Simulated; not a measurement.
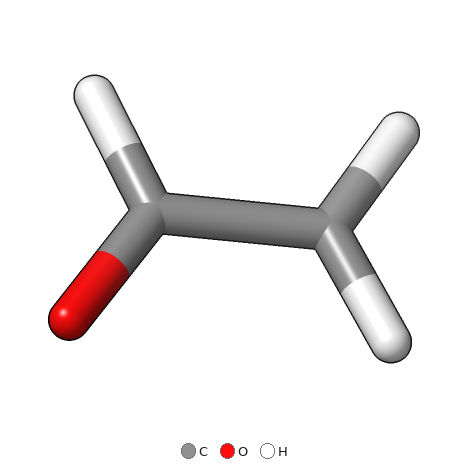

Starting geometry of the run.

The calculation was set up as follows.

```yaml
crystal:
  periodic: [false, false, false]
  atoms:
    - {symbol: C, position_ang: [-0.535595, 0.055787, -0.480968]}
    - {symbol: C, position_ang: [0.531250, -0.055715, 0.449967]}
    - {symbol: O, position_ang: [0.984913, -1.132812, 0.821000]}
    - {symbol: H, position_ang: [-0.977933, -0.844823, -0.889788]}
    - {symbol: H, position_ang: [-0.912618, 1.023988, -0.787566]}
    - {symbol: H, position_ang: [0.952083, 0.889574, 0.841055]}
basis:
  gaussian: {orbitals: "6-31G*"}
magnetization: {spin_polarized: true, initial_magnetization: 1}
hamiltonian: {xc: {name: PBE}}
md: {timestep: 0.5 fs, n_steps: 20, ensemble: nvt_nose_hoover, temperature: 500, initial_velocities: maxwell_boltzmann, seed: 701}
```

Command:

```sh
dft run in.yaml --threads 2 --pin off --events-out ev --progress --plain --max-ram 32768MiB --backend cpu
```

Output (its end):

```
mean field -4162.78654725 eV, -152.9795839735 hartree, gradient 1.7e-5 eV, S^2 0.760669; 2 other end points of the search recorded, 0 dependent functions left out
the calculation of the forces begins
reference -4162.78656358 eV, -152.9795845736 hartree; 12, 11 occupied and 39, 40 virtual orbitals, 597 factors
md step    20: t =    10.00 fs  T =   247.1 K  F+E_penalty+E_count = -4162.78654725 eV  E_kin = 0.127767 eV  conserved = -4162.65905923 eV  (43 SCF iters)
Total energy: -4162.78656358 eV, -152.9795845736 hartree
Atom 0 at    -0.518790     0.048675    -0.492598 Å, force     0.170648     0.362278     0.767094 eV/Å
Atom 1 at     0.556473    -0.009513     0.450530 Å, force     0.189281    -1.679484    -0.666545 eV/Å
Atom 2 at     0.956756    -1.157066     0.823495 Å, force    -0.003858     1.544616    -0.002561 eV/Å
Atom 3 at    -0.837890    -0.871732    -0.937665 Å, force    -0.272911    -0.716759    -0.362395 eV/Å
Atom 4 at    -1.180736     0.901214    -0.537166 Å, force    -0.183375     0.579243    -0.281833 eV/Å
Atom 5 at     1.026268     0.958443     0.730809 Å, force     0.100216    -0.089894     0.546240 eV/Å
Dipole moment:    -0.280570     0.400778    -0.221663 e Å
```

Self-consistency was reached.

Cost: the run behind this (6 atoms in its input) took 28 s of wall time on 2 threads (processor not recorded). The program was a development build.
